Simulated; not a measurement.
```yaml
atoms:
  - { symbol: Ge, position_ang: [-0.0101, 0.0730, -0.0111] }
  - { symbol: O, position_ang: [0.0460, -0.3347, 1.7383] }
  - { symbol: H, position_ang: [-0.8517, -0.3751, 2.1202] }
  - { symbol: Ge, position_ang: [2.2941, 0.0006, -0.7802] }
  - { symbol: H, position_ang: [2.8520, -1.4158, -0.5092] }
  - { symbol: H, position_ang: [2.3136, 0.2917, -2.3010] }
  - { symbol: H, position_ang: [3.1447, 1.0617, -0.0379] }
  - { symbol: H, position_ang: [-0.8366, 1.3741, -0.2420] }
  - { symbol: Cl, position_ang: [-1.1207, -1.5036, -1.0690] }
```

Theory: RKS PBE-D4/def2-SVP.

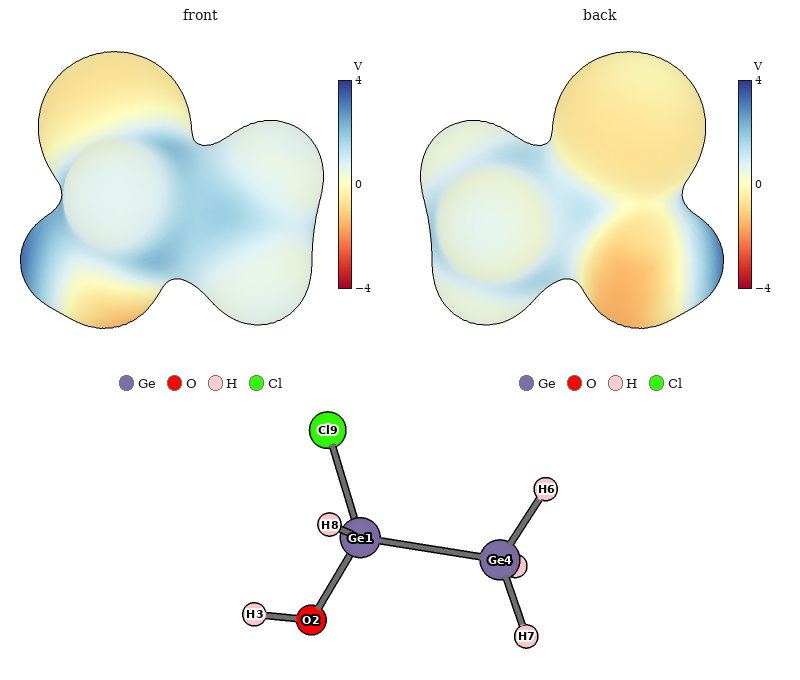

ClGe₂H₅O. The molecular electrostatic potential painted on the density surface at 0.004 e/bohr³, seen from the front and from behind; red is negative and blue positive. The bare structure is drawn below in the same view.

Q: Where is the surface potential most negative and most positive?

A: The most negative region (about −1.5 V) lies over O2, the most positive (about +3.1 V) over H3. O2 is a likely acceptor of a hydrogen bond.

Timing: the PBE-D4/def2-SVP relaxation behind this (9 atoms in its input) took 34 s of wall time on 2 threads of Arm Neoverse V1, with a peak memory of 0.18 GiB. The host was shared, so the time is rough. The program was a development build.
